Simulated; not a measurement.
# SbC: what a guessed cell relaxes into

Where does this trial cell of SbC go when cell and atoms are let free?

Method: DFT PBE, scalar-relativistic, plane waves, PAW.

### 1 The starting structure

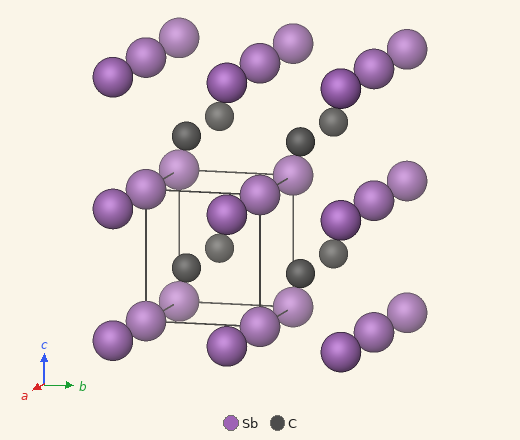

The starting structure, seen slightly off an axis (antimony purple, carbon dark grey). 2×2×2 cells are drawn. Atoms on the faces are drawn again on the opposite ones.

Coordinates:

```cif
data_structure
_symmetry_space_group_name_H-M 'P4/mmm'
_symmetry_Int_Tables_number 123
_cell_length_a 3.3972
_cell_length_b 3.3972
_cell_length_c 3.8275
_cell_angle_alpha 90.000
_cell_angle_beta 90.000
_cell_angle_gamma 90.000
_cell_volume 44.17
loop_
_atom_site_label
_atom_site_type_symbol
_atom_site_symmetry_multiplicity
_atom_site_Wyckoff_symbol
_atom_site_fract_x
_atom_site_fract_y
_atom_site_fract_z
_atom_site_occupancy
Sb1 Sb 1 a 0.00000 0.00000 0.00000 1
C1 C 1 d 0.50000 0.50000 0.50000 1
```

Recipe of the guess: species swapped into a database cell of NbRu (P4/mmm, No. 123), with Sb on the Nb sites and C on the Ru sites. The dimensions are guesses.

### 2 The guess as it stands, on a coarse mesh

Input file input.yaml:

```yaml
crystal:
  lattice:
    - [3.39716321, 0.0, 0.0]
    - [0.0, 3.39716321, 0.0]
    - [0.0, 0.0, 3.82747068]
  atoms:
    - { symbol: Sb, position: [0.0, 0.0, 0.0] }
    - { symbol: C, position: [0.5, 0.5, 0.5] }
basis:
  ecutwfc: 420
kpoints:
  mp_grid: { grid: [6, 6, 4] }
hamiltonian:
  xc: pbe
scf:
  occupations: { method: gaussian, width: 0.1 }
  lower_state_search: "off"
output:
  forces: true
  stress: true
  eigenvalues: true
```

Launch:

```console
> dft run input.yaml --threads 1 --pin off --max-ram 2560MiB --backend cpu --events-out ev --progress --plain --runs-dir out
```

Standard output, shortened:

```text
[...]
SCF converged after 6 iterations
Free energy (F): -6729.988489 eV
[...]
E sigma→0 (E₀):  -6729.981911 eV
Entropy (-TS):   -0.013156 eV (-6.578 meV/atom)
Fermi energy:    7.394419 eV
[...]
--- Forces (eV/Å), atoms counted from 1 ---
  atom   1  Sb    -0.00000000     0.00000000     0.00000000
  atom   2  C      0.00000000    -0.00000000    -0.00000000
[...]
--- Stress (GPa, compression-positive) ---
      -15.187680       0.000000       0.000000
        0.000000     -15.187680       0.000000
        0.000000       0.000000     -17.557801
  P = ⅓ Tr σ = -15.9777 GPa (-159.777 kbar)
--- Band table (eV; the first three rows and the last of 30) ---
  k-point 0: bands = ["-21.9817", "-21.9544", "-21.9098", "-21.9098", "-21.9077", "-4.6366", "1.2199", "5.4487", "7.0184", "7.0184", "11.7094", "12.1871", "12.1871", "12.9015"]
[...]
```

Wall time 2.1 s (1 thread of Arm Neoverse N1, shared host); peak memory 0.28 GiB.

The probe gives pressure -16.0 GPa, largest force 0.00 eV/Å, gap on this mesh none (metal). A guess like this is first relaxed loosely on the coarse mesh.

[end of part 1 of 3]
